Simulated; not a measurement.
# How bonds meet in amorphous 63TiO₂–37HfO₂ (mol %)

Amorphous 63TiO₂–37HfO₂ (mol %) at 5.96 g/cm³. 90 atoms were melted at 5000 K with the pair potential of Pedone and co-workers (2006) and cooled to 300 K at 200 K/ps; then Hf took the place of Zr. After that cell and atoms were relaxed with PBEsol, which took the density from 5.41 to 5.96 g/cm³.

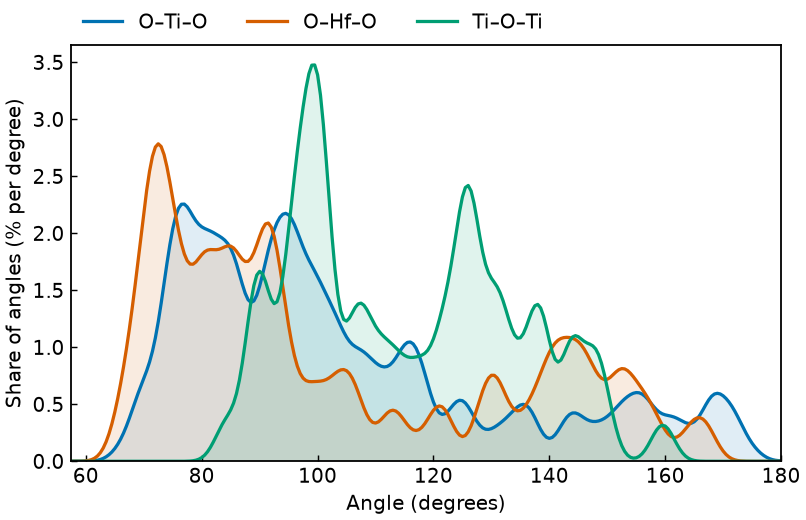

The O–Ti–O angles average 104.5° with a standard deviation of 27.8°; 9 of the 19 Ti atoms have five neighbours, 7 six, 2 seven and 1 four, counted to 2.7 Å. The O–Hf–O angles average 102.3° with a standard deviation of 29.5°; 6 of the 11 Hf atoms have seven neighbours and 5 six, counted to 2.7 Å. The Ti–O–Ti angles average 115.5° with a standard deviation of 19.0°. The curves are smoothed by 2°.

Values given without a source come from calculations.

Run time: 10 min on 4 threads of Intel Xeon 6975P-C (Granite Rapids), shared host (cell relaxation, PBEsol, Hf11Ti19O60, 90 atoms, k-mesh 1×1×1, cutoff 420 eV).
